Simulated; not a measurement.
# Geometry relaxation of SnH3SCl3O (part 1 of 2)

The run: geometry relaxation of SnH3SCl3O. Method and program: RKS PBE/def2-SVP.

The input holds or restrains some coordinates. It belongs to a series of runs on one base structure; here: pulled along the bonds that form and break, towards end A. Figures and captions count atoms from 1; the log counts them from 0 in places.

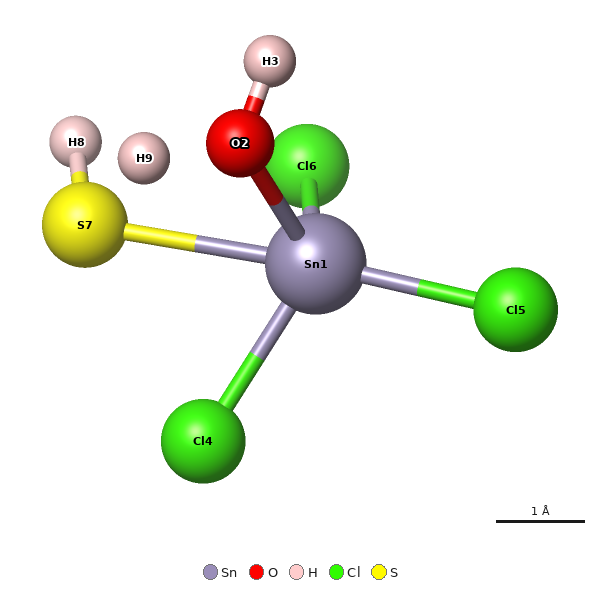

*The starting structure (ball-and-stick view, seen at a tilt; atoms are numbered from 1 in the order of the input). Sticks mark near contacts.*

Bond lengths as drawn: Cl–Sn 2.41 Å, H–O 1.01 Å, H–S 1.40 Å, O–Sn 2.31 Å and S–Sn 2.74 Å.

The input:
```yaml
crystal:
  periodic: [false, false, false]
  atoms:
    - { symbol: Sn, position_ang: [0.0, 0.0, 0.0] }
    - { symbol: O, position_ang: [0.0, 0.0, 2.31] }
    - { symbol: H, position_ang: [-0.9095, -0.2814, 2.6471] }
    - { symbol: Cl, position_ang: [2.2726, 0.0, -0.8025] }
    - { symbol: Cl, position_ang: [-1.1351, 1.9666, -0.8025] }
    - { symbol: Cl, position_ang: [-1.1351, -1.9666, -0.8025] }
    - { symbol: S, position_ang: [1.4301, -2.1716, 0.864] }
    - { symbol: H, position_ang: [0.645, -3.3249, 0.7468] }
    - { symbol: H, position_ang: [0.7327, -1.1126, 2.0831] }
basis:
  gaussian: { orbitals: def2-SVP }
hamiltonian:
  xc: pbe
relax:
  f_tol: 0.15
  max_steps: 25
  restrain:
    - { distance: [0, 6], at: 3.64, k: 30.0 }
    - { distance: [8, 1], at: 2.21, k: 30.0 }
    - { distance: [0, 1], at: 1.96, k: 30.0 }
    - { distance: [8, 6], at: 1.4, k: 30.0 }
```

Machine: 4 threads of Intel Xeon @ 2.50GHz (Skylake/Cascade Lake), 64 GiB of memory available, shared host.

Run as:
```bash
dft run input.yaml --threads 4 --pin off --max-ram 5120MiB --backend cpu --events-out ev --progress --plain --runs-dir out
```

Log:
```
The last accepted step is kept in [file] (removed where the run ends without a failure and the disk answers)
Engine: dft, x86_64-unknown-linux-gnu
Functional definition: PBE
  parameter kappa = 0.804
  parameter beta = 0.06672455060314922
  exchange = pbe_x(kappa = kappa, mu = beta*pi^2/3)
  correlation = pbe_c(beta = beta)
1398 factors; their error is unknown
mean field evaluation 1: about -56287.5845 eV, gradient 5.5e1 eV
mean field evaluation 2: about -56199.6712 eV, gradient 1.7e2 eV
mean field evaluation 4: about -56292.2635 eV, gradient 2.4e1 eV
mean field evaluation 8: about -56293.7947 eV, gradient 7.8e-1 eV
mean field evaluation 16: about -56293.7333 eV, gradient 8.0e-4 eV
mean field -56293.73331638 eV, -2068.7565421140 hartree, gradient 4.8e-5 eV, S^2 0.000000; 1 other end points of the search recorded, 0 dependent functions left out
the calculation of the forces begins
reference -56293.73335411 eV, -2068.7565435006 hartree; 50, 50 occupied and 77, 77 virtual orbitals, 1398 factors
relax step   1: F+E_penalty+E_count = -56293.73331638 eV  Δ(F+E_penalty+E_count) = +0.000e0 eV  max|allowed force component| = 1.588e0 eV/Å  E_restraint = 26.97955929 eV  max|allowed force component, restraints' pulls added| = 2.775e1 eV/Å  Δτ_max = 0.0000 Å  (48 SCF iters, accepted)
  distance Sn 0 - S 6 = 2.7400 Å
  distance H 8 - O 1 = 1.3514 Å
  distance Sn 0 - O 1 = 2.3100 Å
  distance H 8 - S 6 = 1.7590 Å
these checks for a lower state are left out or cut short: starts, cluster_reference, orbital_swaps, neighbouring_geometries, increment
1398 factors; their error is unknown
mean field evaluation 32: about -56293.8186 eV, gradient 1.5e-5 eV
mean field -56293.81859461 eV, -2068.7596760312 hartree, gradient 1.5e-5 eV, S^2 0.000000; 0 other end points of the search recorded, 0 dependent functions left out
[... from here on the field's lines of each further geometry are left out, up to the last ...]
relax step   2: F+E_penalty+E_count = -56293.81859461 eV  Δ(F+E_penalty+E_count) = -8.528e-2 eV  max|allowed force component| = 3.018e0 eV/Å  E_restraint = 11.45499266 eV  max|allowed force component, restraints' pulls added| = 1.947e1 eV/Å  Δτ_max = 0.1928 Å  (38 SCF iters, accepted)
relax step   3: F+E_penalty+E_count = -56294.08375759 eV  Δ(F+E_penalty+E_count) = -2.652e-1 eV  max|allowed force component| = 3.738e0 eV/Å  E_restraint = 3.30804380 eV  max|allowed force component, restraints' pulls added| = 9.036e0 eV/Å  Δτ_max = 0.1949 Å  (38 SCF iters, accepted)
relax step   4: F+E_penalty+E_count = -56294.60745176 eV  Δ(F+E_penalty+E_count) = -5.237e-1 eV  max|allowed force component| = 2.711e0 eV/Å  E_restraint = 0.33383439 eV  max|allowed force component, restraints' pulls added| = 3.257e0 eV/Å  Δτ_max = 0.1949 Å  (36 SCF iters, accepted)
relax step   5: F+E_penalty+E_count = -56295.15304784 eV  Δ(F+E_penalty+E_count) = -5.456e-1 eV  max|allowed force component| = 8.220e-1 eV/Å  E_restraint = 0.00869626 eV  max|allowed force component, restraints' pulls added| = 5.805e-1 eV/Å  Δτ_max = 0.1982 Å  (31 SCF iters, accepted)
relax step   6: F+E_penalty+E_count = -56295.27594908 eV  Δ(F+E_penalty+E_count) = -1.229e-1 eV  max|allowed force component| = 7.226e-1 eV/Å  E_restraint = 0.00868352 eV  max|allowed force component, restraints' pulls added| = 3.424e-1 eV/Å  Δτ_max = 0.2000 Å  (32 SCF iters, accepted)
relax step   7: F+E_penalty+E_count = -56295.30235934 eV  Δ(F+E_penalty+E_count) = -2.641e-2 eV  max|allowed force component| = 7.323e-1 eV/Å  E_restraint = 0.00758725 eV  max|allowed force component, restraints' pulls added| = 4.555e-1 eV/Å  Δτ_max = 0.1703 Å  (32 SCF iters, accepted)
relax step   8: F+E_penalty+E_count = -56295.32382399 eV  Δ(F+E_penalty+E_count) = -2.146e-2 eV  max|allowed force component| = 5.264e-1 eV/Å  E_restraint = 0.00910082 eV  max|allowed force component, restraints' pulls added| = 2.429e-1 eV/Å  Δτ_max = 0.1453 Å  (29 SCF iters, accepted)
relax step   9: F+E_penalty+E_count = -56295.34027744 eV  Δ(F+E_penalty+E_count) = -1.645e-2 eV  max|allowed force component| = 5.272e-1 eV/Å  E_restraint = 0.00766248 eV  max|allowed force component, restraints' pulls added| = 8.105e-2 eV/Å  Δτ_max = 0.1507 Å  (29 SCF iters, accepted)
relax step  10: F+E_penalty+E_count = -56295.33160156 eV  Δ(F+E_penalty+E_count) = +8.676e-3 eV  max|allowed force component| = 1.247e0 eV/Å  E_restraint = 0.00807440 eV  max|allowed force component, restraints' pulls added| = 1.271e0 eV/Å  Δτ_max = 0.1936 Å  (29 SCF iters, rejected (line search))
relax step  11: F+E_penalty+E_count = -56295.34972099 eV  Δ(F+E_penalty+E_count) = -9.444e-3 eV  max|allowed force component| = 6.166e-1 eV/Å  E_restraint = 0.00811163 eV  max|allowed force component, restraints' pulls added| = 2.476e-1 eV/Å  Δτ_max = 0.0937 Å  (28 SCF iters, accepted)
relax step  12: F+E_penalty+E_count = -56295.35989194 eV  Δ(F+E_penalty+E_count) = -1.017e-2 eV  max|allowed force component| = 6.043e-1 eV/Å  E_restraint = 0.00790758 eV  max|allowed force component, restraints' pulls added| = 1.968e-1 eV/Å  Δτ_max = 0.1000 Å  (28 SCF iters, accepted)
relax step  13: F+E_penalty+E_count = -56295.37283836 eV  Δ(F+E_penalty+E_count) = -1.295e-2 eV  max|allowed force component| = 5.544e-1 eV/Å  E_restraint = 0.00830898 eV  max|allowed force component, restraints' pulls added| = 1.196e-1 eV/Å  Δτ_max = 0.1500 Å  (29 SCF iters, accepted)
relax step  14: F+E_penalty+E_count = -56295.30856651 eV  Δ(F+E_penalty+E_count) = +6.427e-2 eV  max|allowed force component| = 1.740e0 eV/Å  E_restraint = 0.00889594 eV  max|allowed force component, restraints' pulls added| = 1.740e0 eV/Å  Δτ_max = 0.1967 Å  (31 SCF iters, rejected (line search))
the calculation of the forces begins
reference -56295.37416071 eV, -2068.8168420308 hartree; 50, 50 occupied and 77, 77 virtual orbitals, 1398 factors
relax step  15: F+E_penalty+E_count = -56295.37412183 eV  Δ(F+E_penalty+E_count) = -1.283e-3 eV  max|allowed force component| = 5.631e-1 eV/Å  E_restraint = 0.00806004 eV  max|allowed force component, restraints' pulls added| = 7.977e-2 eV/Å  Δτ_max = 0.0607 Å  (25 SCF iters, accepted)
  distance Sn 0 - S 6 = 3.6353 Å
  distance H 8 - O 1 = 2.2099 Å
  distance Sn 0 - O 1 = 1.9772 Å
  distance H 8 - S 6 = 1.3852 Å
1398 factors; their error is unknown
mean field evaluation 128: about -56295.4345 eV, gradient 2.8e-1 eV
```

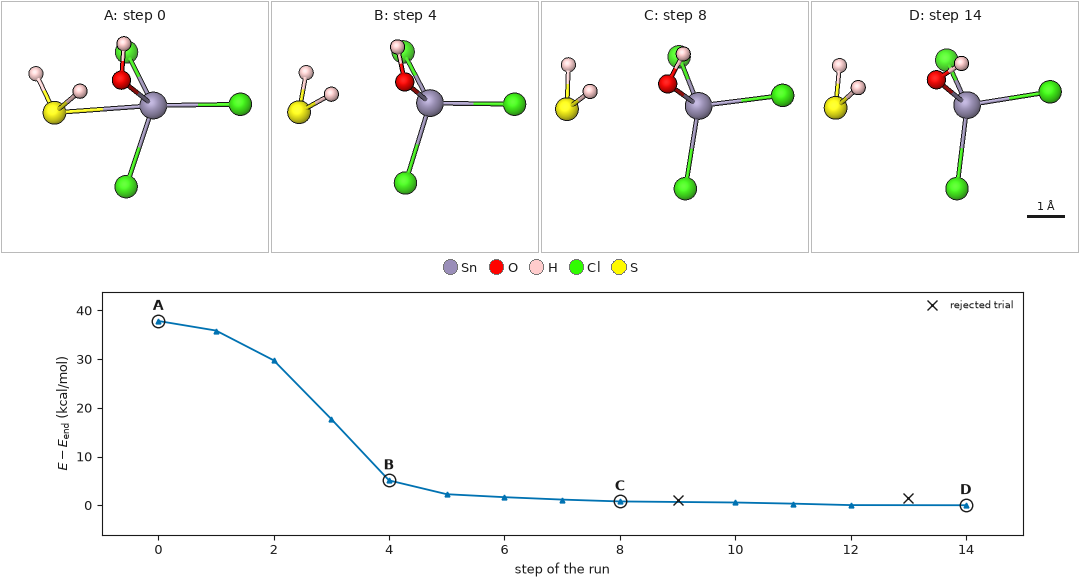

*Frames of the restrained relaxation (ball-and-stick view, seen at a tilt) above the curves, on which the letters mark them (the first geometry is step 0 here and step 1 in the log).*

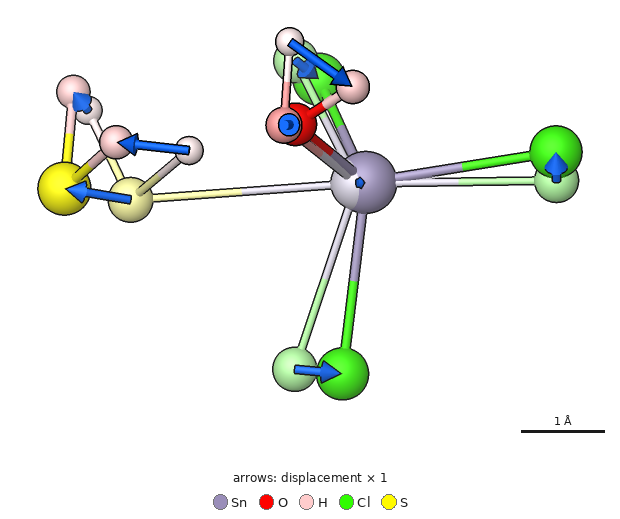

*Start (faint) and end (solid) with the displacements as blue arrows, at true length (ball-and-stick view, seen at a tilt). The two geometries are laid on each other by the best rigid fit.*

The largest move after the best rigid fit is that of H3, 0.94 Å. Largest moves by element: H 0.94 Å, S 0.83 Å, Cl 0.59 Å, O 0.45 Å, Sn 0.12 Å. Among the contacts that change: Sn1–S7 2.740 → 3.635 Å, S7–H9 1.759 → 1.385 Å, Sn1–O2 2.310 → 1.977 Å, Sn1–Cl4 2.410 → 2.343 Å. Bonds break: Sn1–S7 (2.74 → 3.64 Å). Among the angles that change: H8–S7–H9 109.4° → 91.5°, O2–Sn1–Cl5 109.5° → 101.8°, O2–Sn1–Cl4 109.4° → 113.6°. After 14 geometry steps the energy has fallen by 37.8 kcal/mol. The largest force component goes from 1.6 to 0.56 eV/Å. The line search rejected the trial steps at points 9, 13 (counted from 0) and went back. (Atoms are counted from 1 in the order of the input.)

```
mean field -56295.37412183 eV, -2068.8168406021 hartree, gradient 7.5e-5 eV, S^2 0.000000; 1 other end points of the search recorded, 0 dependent functions left out
the calculation of the forces begins
reference -56295.37416071 eV, -2068.8168420308 hartree; 50, 50 occupied and 77, 77 virtual orbitals, 1398 factors
Total energy: -56295.37416071 eV, -2068.8168420308 hartree
Atom 0 at    -0.076183     0.057917    -0.074304 Å, force     0.098203    -0.022210    -0.398154 eV/Å
Atom 1 at    -0.110532    -0.103308     1.895998 Å, force    -0.069364    -0.050025     0.563116 eV/Å
Atom 2 at    -0.775828     0.533105     2.239547 Å, force     0.079773    -0.033480    -0.049963 eV/Å
Atom 3 at     2.042820     0.559976    -0.938175 Å, force    -0.008081    -0.012388    -0.013873 eV/Å
Atom 4 at    -1.436024     1.959738    -0.428014 Å, force    -0.022070    -0.025020    -0.038045 eV/Å
Atom 5 at    -1.100810    -1.765120    -1.155526 Å, force    -0.005136     0.029166    -0.012861 eV/Å
Atom 6 at     1.722925    -2.754915     1.363331 Å, force    -0.298445     0.376677     0.235937 eV/Å
Atom 7 at     0.578267    -3.434612     1.074413 Å, force     0.013106     0.002947     0.002357 eV/Å
Atom 8 at     1.056064    -1.943282     2.266229 Å, force     0.212014    -0.265667    -0.288515 eV/Å
Dipole moment:    -0.244857    -0.048207     0.343305 e Å
```

The PBE/def2-SVP relaxation behind this (9 atoms in its input) took 26 s of wall time on 4 threads of Intel Xeon Platinum 8259CL (Skylake/Cascade Lake). The machine was shared, so the time is rough. The program was a development build.
